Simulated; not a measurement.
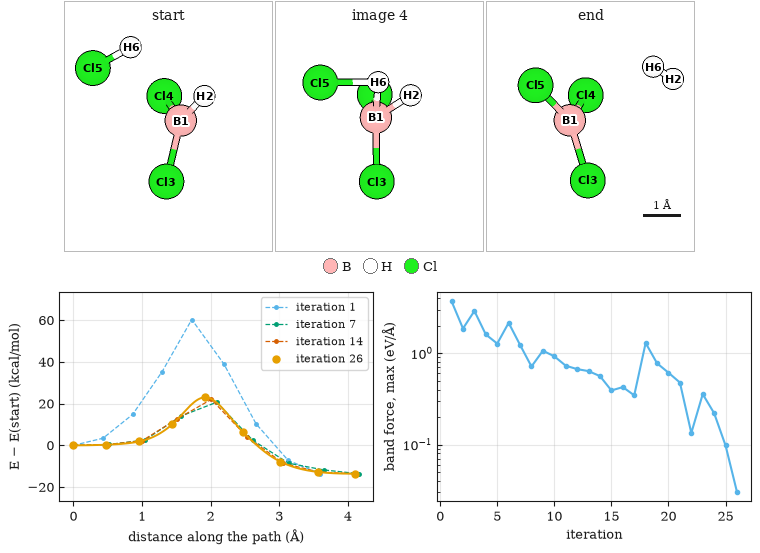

A search for the minimum-energy path of BH2Cl3, made up at the start of BHCl2 and HCl by the nudged elastic band. Images are numbered from 0 (start) to 8 (end). The plot follows the band through its iterations. A ball-and-stick model, seen from a free direction.

Method: RKS B3LYP-D4/def2-SVP. Settings: 7 movable images; climbing image; force threshold 0.05 eV/Å; iteration limit 60; starting path through a guess of the saddle point.

Judge this run.

Answer. The result is final at these settings. The band converged in 26 iterations. The largest component of the band force went from 3.7 to 0.03 eV/Å. The climbing image converged on the top of the path. Its vibrational analysis gives one imaginary mode (892i cm⁻¹), as a transition state must have. The first iteration put the highest image at 60.4 kcal/mol. Forward barrier 23.0 kcal/mol, backward barrier 36.6 kcal/mol, with image 4 at the top; the reaction energy is −13.6 kcal/mol.

Limits of the set-up: the start holds two separate molecules, 2.8 Å apart at their closest, whose relative position is a soft coordinate.

The run took 6.8 min on 1 thread of Arm Neoverse V2, on a shared host, peak memory 0.15 GiB.
